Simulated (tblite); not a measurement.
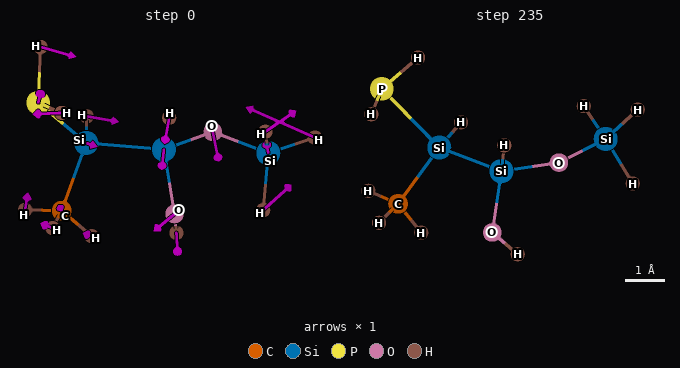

The structure of CH₁₁O₂PSi₃ before (left) and after (right) a relaxation, at one scale. The purple arrows give the displacements, at their true length.

Style: ball-and-stick. Shown from a free direction.

Theory: tblite, GFN2-xTB geometry optimisation, gas phase. 

What changed between the two?

The largest move after the best rigid fit is that of an H atom, 2.17 Å. By element the largest moves are H 2.17 Å, O 1.47 Å, Si 0.95 Å, P 0.72 Å, C 0.31 Å. Some distances before and after: Si–Si 2.723 → 3.196 Å, O–Si 1.732 → 1.617 Å, Si–Si 2.220 → 2.310 Å, O–Si 1.716 → 1.627 Å. Bond angles that change, for instance: Si–O–Si 104.3° → 160.4°, Si–P–H 111.6° → 95.3°, Si–O–H 108.0° → 122.2°. Among other motions, groups turn about O–Si by about 165°, O–Si by about 160°, O–Si by about 100°. Over 235 geometry steps the energy falls by 1.812 eV. Cost: 2.4 s on 1 thread of Arm Neoverse V1, on a shared host.
